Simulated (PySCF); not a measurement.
```xyz
11

O     1.9847    0.7458    0.7769
C     1.0412    0.3817    0.1472
C    -0.2419    1.0162   -0.3256
C    -0.8309   -0.2580    0.3207
C     0.4248   -0.9982   -0.1714
H    -0.3498    1.0072   -1.4037
H    -0.5122    1.9917    0.0774
H    -1.7899   -0.6036   -0.0649
H    -0.8745   -0.1895    1.4037
H     0.3940   -1.2078   -1.2330
H     0.7854   -1.8600    0.3862
```

Geometry: GFN2-xTB, coordinate held.

Method: PBE0/pcSseg-1, SCF density, gas phase, non-relativistic in PySCF 2.14.0.

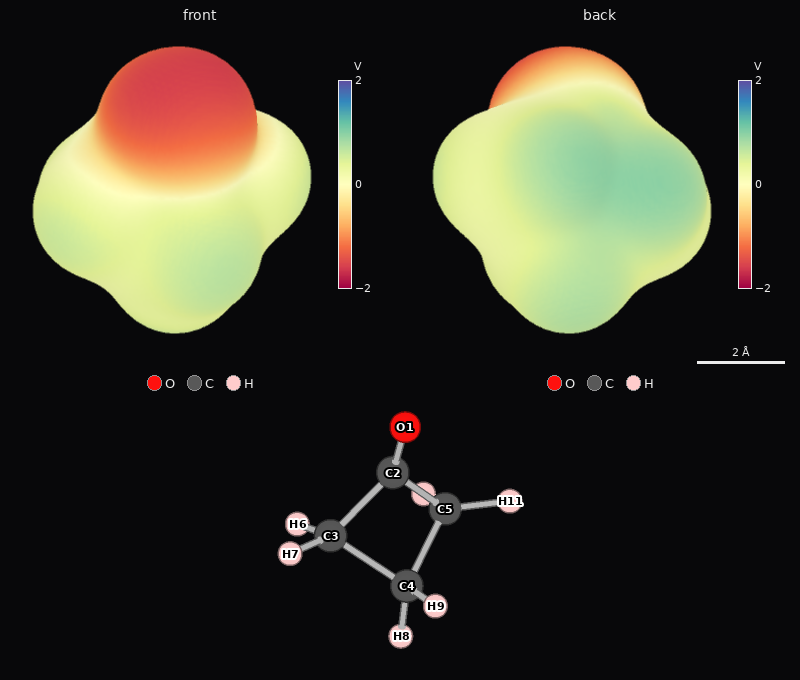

C₄H₆O. The electrostatic potential painted on the density surface at 0.001 e/bohr³, seen from the front and from behind; red is negative and blue positive. The bare structure is drawn below in the same view.

### Describe the electrostatic potential map.

The most negative region (about −1.6 V) lies over O1, the most positive (about +1.0 V) over H6 and H10. O1 is a likely acceptor of a hydrogen bond.

### How polar is the molecule by this calculation?

Its dipole moment is 3.11 D.

Run time: the PBE0/pcSseg-1 NMR shielding run behind this (11 atoms in its input) took 8 s of wall time on one thread of Arm Neoverse V2, with a peak memory of 0.51 GiB. The host was shared with other jobs.
